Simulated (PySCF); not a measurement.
FH₇Si₃ (SMILES F[SiH2][SiH2][SiH3])

```xyz
11

F    -1.6648    1.3272   -1.2308
Si   -1.9736    0.0839   -0.2392
Si    0.0139   -0.3773    0.8414
Si    1.9585    0.1157   -0.3237
H    -2.4727   -0.9332   -1.1612
H    -3.1011    0.5857    0.5416
H    -0.0159   -1.8022    1.2212
H     0.0106    0.3108    2.1463
H     3.1750   -0.1151    0.4620
H     1.9949    1.5153   -0.7528
H     2.0806   -0.7081   -1.5308
```

Geometry: GFN2-xTB.

Level of theory: PBE0/pcSseg-1, SCF density, gas phase, non-relativistic (PySCF).

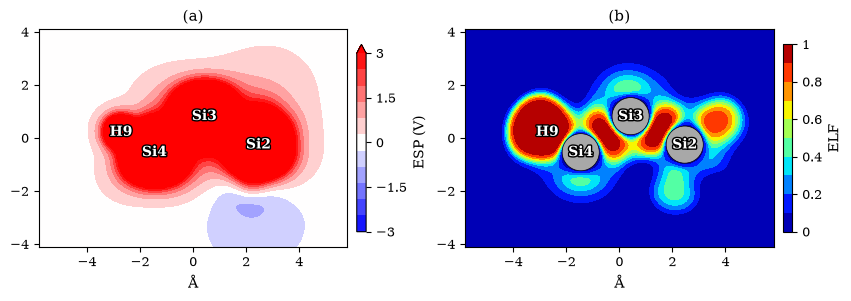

Figure 1. (a) electrostatic potential; (b) ELF on the plane of atoms Si3, Si4 and H9. Grey discs cover the atomic cores in the ELF map.

Describe what can be read from this map.

- The section cuts through Si and H sites.
- Si–Si (2.31 Å): the ELF peaks at about 1 between the atoms; a covalent bond.
- Si–H (1.47 Å): the ELF climbs to about 1 towards the hydrogen, as it does in any bond to H.
- In this plane, outside the dense part of the molecule, the potential is most negative (−0.9 V) near F1, which lies off the plane.

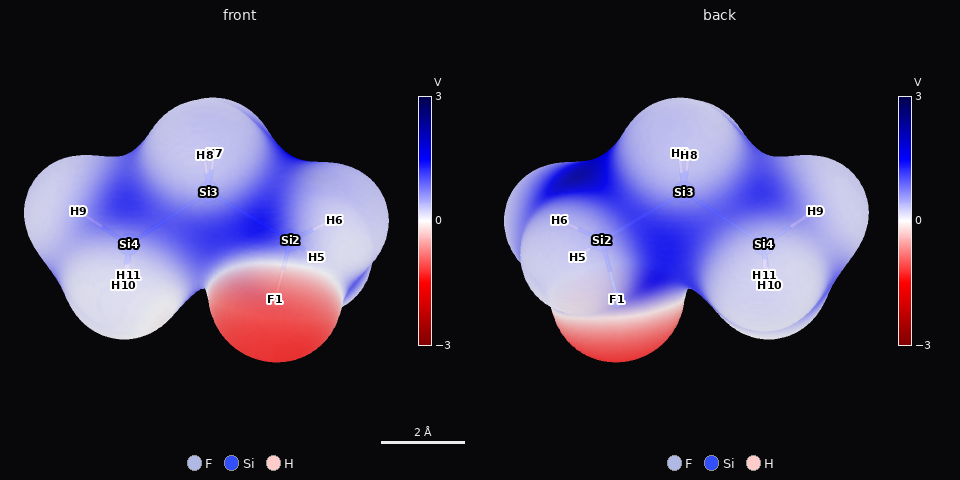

Figure 2. The electrostatic potential painted on the density surface at 0.002 e/bohr³, seen from the front and from behind; the colour scale runs from red (negative) to blue (positive).

Which sites attract a positive test charge, and which a negative one?

A positive charge is drawn to the negative regions and a negative charge to the positive ones. The most negative region (about −1.2 V, or −28 kcal/mol for a unit charge) lies over F1, the most positive (about +2.0 V, or +46 kcal/mol for a unit charge) over Si2.

Time and hardware: the PBE0/pcSseg-1 NMR shielding run behind this (11 atoms in its input) took 37 s (wall time) on one thread of AMD EPYC, with a peak memory of 0.59 GiB. The host was shared with other jobs.
